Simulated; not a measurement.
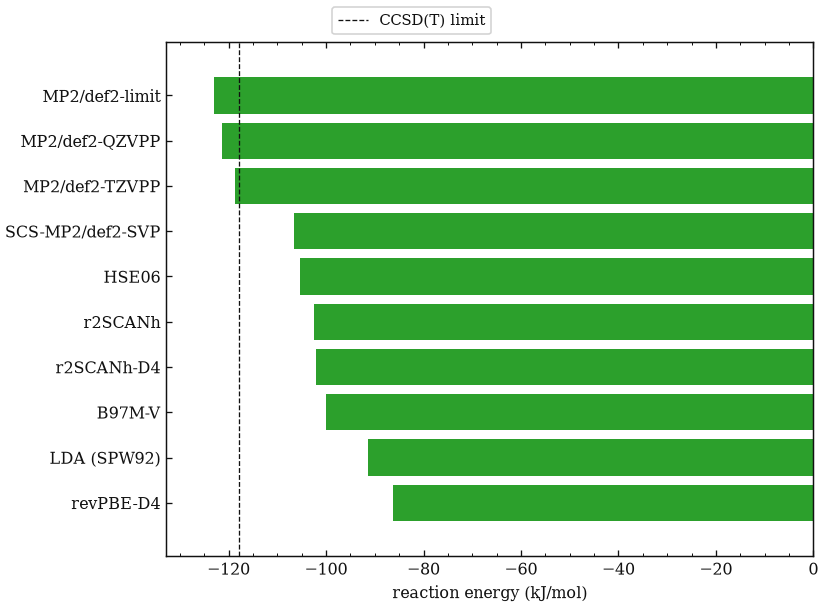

Electronic reaction energy of CH₂AlBF₂ (F[CH]1[BH][Al]1[F]) + H₂ ([H][H]) → CH₃AlBF ([F][Al]1[BH][CH2]1) + HF (F) (SMILES in brackets) at several levels (functionals in def2-TZVPP unless a basis is named), isolated molecules at PBE0-D4 triple-zeta geometries, minima by their frequencies, no zero-point or thermal terms. The line is frozen-core CCSD(T) at the basis limit (MP2 extrapolated from triple and quadruple zeta, plus CCSD(T) less MP2 in a smaller set). No dispersion term is added to HSE06 and r2SCANh. The distance of MP2/def2-QZVPP, MP2/def2-TZVPP and SCS-MP2/def2-SVP to the limit includes basis error. The limit lies 4.2 kJ/mol from CCSD(T)/def2-TZVPP, so the line itself is uncertain by a part of that.

Q: What range do the values span, the line included?

A: From −123.0 kJ/mol (MP2/def2-limit) to −86.3 kJ/mol (revPBE-D4).

Q: Give the values.

A:
| level | kJ/mol | less CCSD(T) limit |
| --- | --- | --- |
| MP2/def2-limit | −123.0 | −5.0 |
| MP2/def2-QZVPP | −121.3 | −3.3 |
| MP2/def2-TZVPP | −118.8 | −0.9 |
| SCS-MP2/def2-SVP | −106.6 | 11.3 |
| HSE06 | −105.4 | 12.5 |
| r2SCANh | −102.4 | 15.5 |
| r2SCANh-D4 | −102.1 | 15.9 |
| B97M-V | −100.0 | 17.9 |
| LDA (SPW92) | −91.4 | 26.6 |
| revPBE-D4 | −86.3 | 31.6 |
| CCSD(T) limit | −117.9 | 0.0 |
